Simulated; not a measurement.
Run report: C2F3, frequency calculation

- system: C2F3, multiplicity 2
- method: HF/STO-3G, UHF

The geometry was optimised with HF/STO-3G. Figures and captions count atoms from 1; the log counts them from 0 in places.

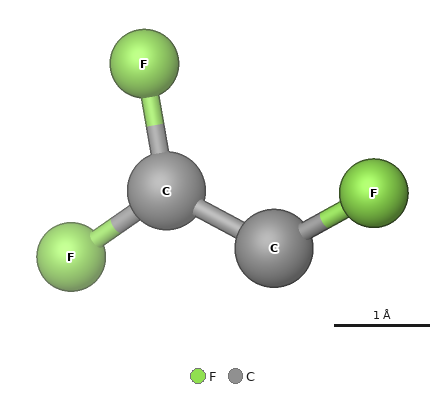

Fig. 1: The structure as given in the input (ball-and-stick view, seen at a tilt). Bond lengths as drawn: C–C 1.38 Å and C–F 1.34 to 1.36 Å.

## Key numbers

| quantity | value |
| --- | --- |
| outcome | converged |
| total energy | −368.812514 hartree |
| basis functions | 25 |
| largest force | 0.000 eV/Å |
| ⟨S²⟩ | 1.217 |
| zero-point energy | 0.016982 hartree |
| dipole moment | 0.54 D |
| wavenumbers, lowest and highest | 210 and 1740 cm⁻¹ |
| hardware | 1 thread of Arm Neoverse V2, 112 GiB of memory available, shared host |
| wall time | 8.4 s |
| peak memory | 0.082 GiB |

## Remarks

⟨S²⟩ is 1.22 against 0.75 for a pure state: the solution is spin-contaminated.

## Input
```yaml
basis:
  gaussian:
    orbitals: STO-3G
crystal:
  periodic: [false, false, false]
  atoms:
    - {symbol: F, position_ang: [0.586646, -1.075112, 1.549133]}
    - {symbol: C, position_ang: [0.534203, 0.048617, 0.823525]}
    - {symbol: C, position_ang: [-0.134061, 0.260204, -0.362296]}
    - {symbol: F, position_ang: [-0.873527, -0.682400, -1.002129]}
    - {symbol: F, position_ang: [-0.113260, 1.448691, -1.008223]}
magnetization:
  spin_polarized: true
  initial_magnetization: 1
hamiltonian:
  xc: hf
phonons:
  temperatures: {t_min: 298.15, t_max: 298.15, t_step: 1}
```

Launched with:
```bash
dft run molecule.yaml --threads 1 --pin off --max-ram 3480MiB --events-out events.jsonl --progress --plain --runs-dir runs
```

## The program's output
```
Functional definition: HF
  name "HF"
  exchange = exact_x
  correlation = 0
383 factors; integrals over basis functions are off by at most 4.3e-6 eV
mean field evaluation 1: about -10028.9940 eV, gradient 2.5e1 eV
mean field evaluation 2: about -10029.1459 eV, gradient 2.5e1 eV
mean field evaluation 4: about -10033.7536 eV, gradient 2.8e0 eV
mean field evaluation 8: about -10034.0045 eV, gradient 1.0e-1 eV
mean field evaluation 16: about -10035.1397 eV, gradient 9.5e-1 eV
mean field evaluation 32: about -10023.9248 eV, gradient 1.5e1 eV
mean field evaluation 64: about -10033.9997 eV, gradient 5.0e-4 eV
mean field -10035.89976329 eV, -368.8125137236 hartree, gradient 1.4e-5 eV, S^2 1.217288; 3 other end points of the search recorded, 0 dependent functions left out
the calculation of the forces begins
reference -10035.89976329 eV, -368.8125137236 hartree; 20, 19 occupied and 5, 6 virtual orbitals, 383 factors
these checks for a lower state are left out or cut short: stability, starts, cluster_reference, orbital_swaps, neighbouring_geometries, increment
383 factors; integrals over basis functions are off by at most 4.3e-6 eV
mean field -10035.89975724 eV, -368.8125135014 hartree, gradient 2.1e-6 eV, S^2 1.217276; 0 other end points of the search recorded, 0 dependent functions left out
[... from here on the field's lines of each further geometry are left out, up to the last ...]
the calculation of the forces begins
reference -10035.89970996 eV, -368.8125117637 hartree; 20, 19 occupied and 5, 6 virtual orbitals, 383 factors
these checks for a lower state are left out or cut short: stability, starts, cluster_reference, orbital_swaps, neighbouring_geometries, increment
383 factors; integrals over basis functions are off by at most 4.3e-6 eV
mean field evaluation 224: about -10035.8991 eV, gradient 2.6e-1 eV
mean field -10035.89971023 eV, -368.8125117739 hartree, gradient 2.1e-6 eV, S^2 1.217302; 0 other end points of the search recorded, 0 dependent functions left out
the calculation of the forces begins
reference -10035.89971023 eV, -368.8125117739 hartree; 20, 19 occupied and 5, 6 virtual orbitals, 383 factors
Total energy: -10035.89976329 eV, -368.8125137236 hartree
Atom 0 at     0.586646    -1.075112     1.549133 Å, force    -0.000025    -0.000070     0.000038 eV/Å
Atom 1 at     0.534203     0.048617     0.823525 Å, force     0.000016     0.000005    -0.000014 eV/Å
Atom 2 at    -0.134061     0.260204    -0.362296 Å, force     0.000048     0.000052     0.000005 eV/Å
Atom 3 at    -0.873527    -0.682400    -1.002129 Å, force     0.000010    -0.000008     0.000026 eV/Å
Atom 4 at    -0.113260     1.448691    -1.008223 Å, force    -0.000051     0.000022    -0.000055 eV/Å
Dipole moment:     0.065554     0.048812     0.076581 e Å
Vibrations: 209.75 249.32 289.27 462.21 613.12 916.16 1405.39 1569.53 1739.63 cm⁻¹, zero-point energy 0.462113 eV
```

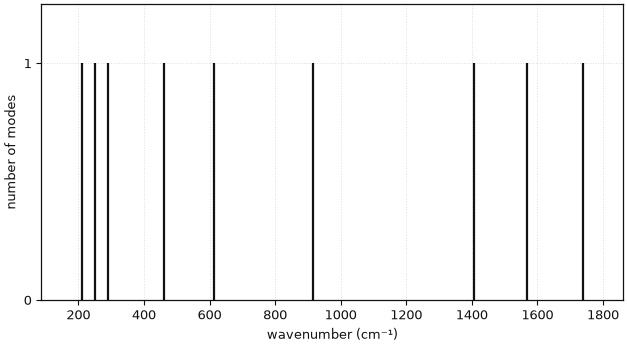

Fig. 2: Harmonic vibrational wavenumbers from the force constants; neighbouring modes closer than 7 cm⁻¹ are counted in one stick. 9 modes from 210 to 1740 cm⁻¹, none imaginary.

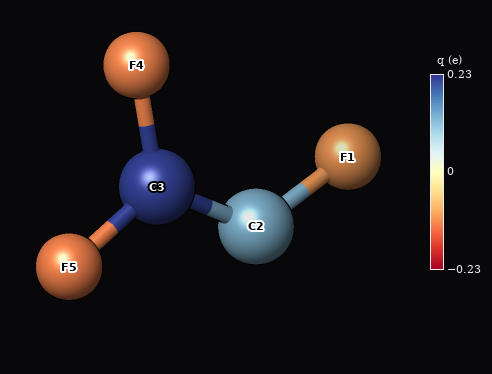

Fig. 3: Mulliken charges, as the colour of each atom (ball-and-stick view, seen at a tilt; atoms are numbered from 1 in the order of the input). By element: F −0.12 to −0.10 and C +0.12 to +0.22 e.
